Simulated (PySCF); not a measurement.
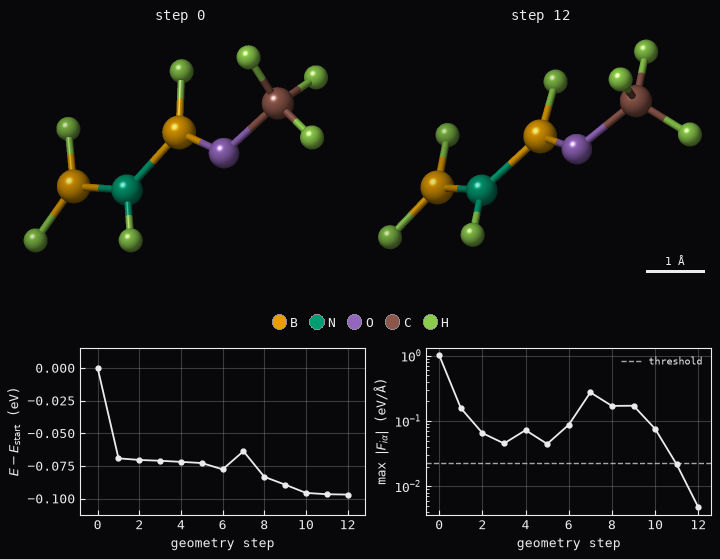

First and last geometry of a relaxation of CH7B2NO, with the history of the run. The picture is a ball-and-stick view, seen from a free direction.

The start comes from GFN2-xTB.

All numbers below come from PySCF, PBE0-D3(BJ)/def2-SVP geometry optimisation, gas phase. 

Read the history and describe the run.

It converged. The largest move after the best rigid fit is that of an H atom, 0.69 Å. Largest moves by element: H 0.69 Å, O 0.20 Å, N 0.13 Å, B 0.08 Å, C 0.05 Å. Some distances before and after: B–H 1.170 → 1.209 Å, C–H 1.091 → 1.102 Å, B–N 1.398 → 1.407 Å, B–N 1.429 → 1.434 Å. Among the angles between lasting bonds that change: B–N–B 129.4° → 126.5°, B–N–H 113.1° → 115.3°, N–B–O 115.8° → 117.9°. Among other motions, groups turn about C–O by about 55°. The energy falls by 0.097 eV in 12 geometry steps. Largest force component: 1 eV/Å at the start, 0.0048 eV/Å at the end. The run took roughly 40 core-seconds on a shared host.

| step | E − E(0), eV | largest force component, eV/Å |
| --- | --- | --- |
| 0 | 0.0000 | 1.0147 |
| 1 | -0.0692 | 0.1577 |
| 2 | -0.0704 | 0.0654 |
| 3 | -0.0710 | 0.0454 |
| 4 | -0.0718 | 0.0725 |
| 5 | -0.0728 | 0.0446 |
| 6 | -0.0776 | 0.0877 |
| 7 | -0.0637 | 0.2743 |
| 8 | -0.0833 | 0.1705 |
| 9 | -0.0893 | 0.1717 |
| 10 | -0.0956 | 0.0758 |
| 11 | -0.0966 | 0.0216 |
| 12 | -0.0969 | 0.0048 |
